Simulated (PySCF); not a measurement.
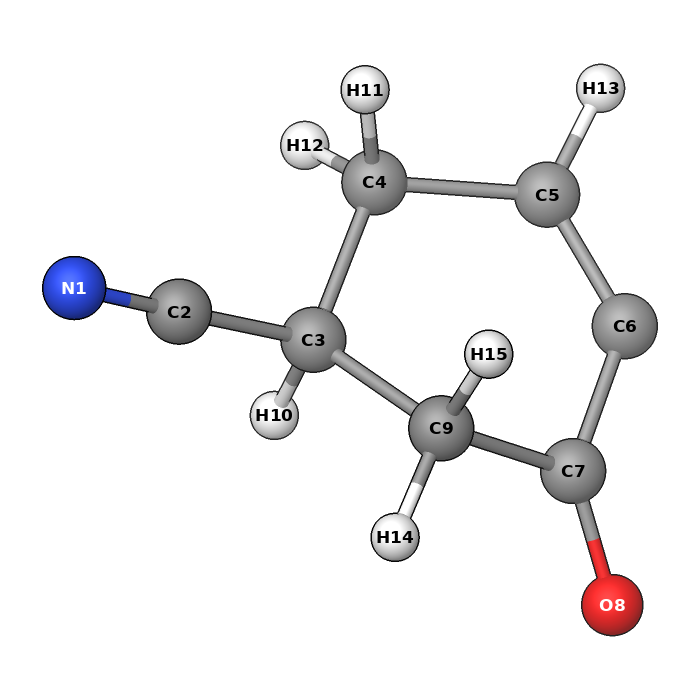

The species is neutral and a spin doublet. The geometry was computed by an optimisation with GFN2-xTB. No frequency run is at hand to confirm it as a minimum. Method: UKS B3LYP, pcH-1 on C H N O, non-relativistic (PySCF 2.14.0). Fermi-contact and spin-dipolar terms alone, no spin-orbit part.

Which nucleus has the largest dipolar (anisotropic) hyperfine coupling?

Answer. 13C at C6: principal values −75.5, −58.4, 133.9 MHz.

List the isotropic and dipolar parts for the nuclei with the largest dipolar parts, one of each equivalent set.

```
atom  isotope  a_iso (MHz)   dipolar part (MHz)
  C6      13C        278.7  −75.5, −58.4, 133.9
  O8      17O         −7.0    −30.9, 10.9, 20.1
  C7      13C         −1.7    −14.5, −3.5, 18.0
  C5      13C         −9.0     −17.3, 2.1, 15.2
  C4      13C         54.9     −7.7, −6.6, 14.3
  C9      13C         32.7     −6.9, −6.4, 13.3
 H13       1H         92.2     −7.1, −3.8, 10.9
 H15       1H         −2.7      −4.8, −1.1, 5.8
```

The PySCF run behind this (15 atoms in its input) needed 86 s (wall time) on one thread of Arm Neoverse V1, with a peak memory of 1.1 GiB. The host was shared, so the time is rough.
